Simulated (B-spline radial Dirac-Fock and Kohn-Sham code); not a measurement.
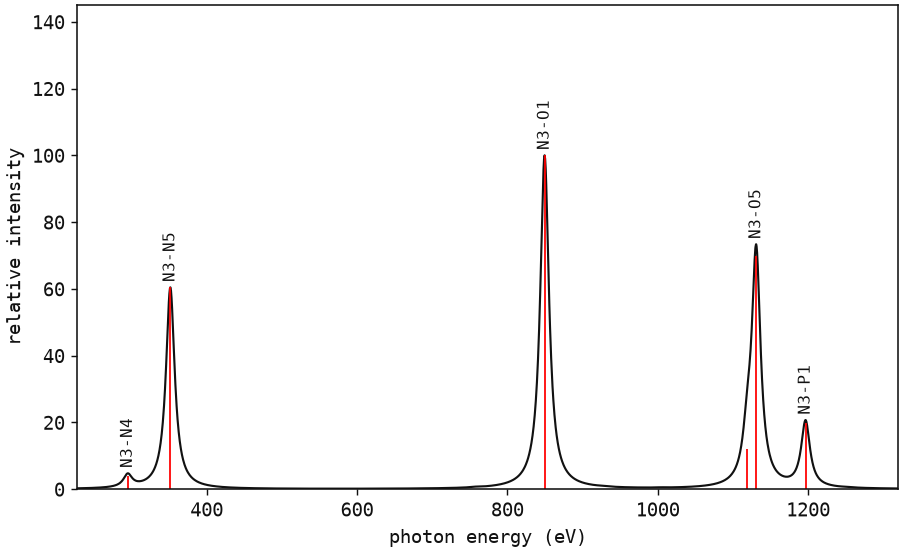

Fig. 1. X-ray emission lines that fill an N3 (4p3/2) hole, broadened by a Lorentzian of 14 eV full width. Multiplet splitting by the open shell is left out. System: Bk²⁺, configuration [Rn] 5f9. Method: independent-particle rates on relativistic LDA orbitals of the hole state (multipoles to L = 3), energies from Dirac–Fock ΔSCF (computed with a B-spline radial code). Widths ruled by Coster–Kronig decay come out up to twice the measured ones in this model.

Describe what the figure shows.

The strongest line is N3-O1 at 849.4 eV with 37.5 % of the photons, then N3-O5 at 1.1309 keV (26 %), N3-N5 at 351.6 eV (23 %), N3-P1 at 1.1965 keV (7.4 %), N3-O4 at 1.1192 keV (4.5 %). The hole has a width of 9.33 eV and a fluorescence yield of 9.19 × 10⁻⁴.
